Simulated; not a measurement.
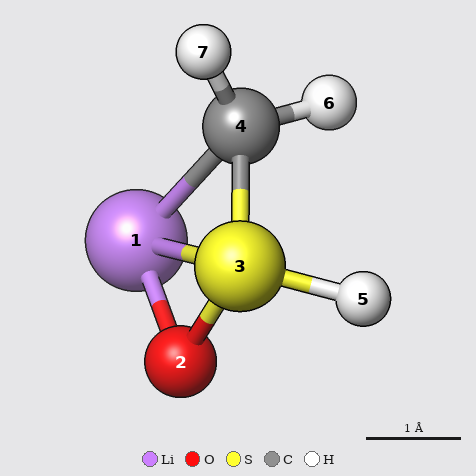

Orthographic view with a scale bar. The computed structure is the end point of a PBE0-D4/def2-TZVP optimisation. No frequency run is at hand to confirm it as a minimum.

Reconstruct the coordinates (Å) as seen: x to the right, y up, z towards the viewer, origin at the mean of the atomic positions.

```xyz
7
CH3LiOS
Li  -1.13  -0.36  -1.34
O   -0.66  -1.66  -0.18
S   -0.02  -0.64   0.79
C   -0.01   0.86  -0.04
H    1.30  -0.99   0.73
H    0.93   1.12  -0.52
H   -0.41   1.66   0.57
```

The PBE0-D4/def2-TZVP run behind this (7 atoms in its input) took 53 s of wall time on 2 threads of Arm Neoverse V1. The host was shared with other jobs. The program was a development build.
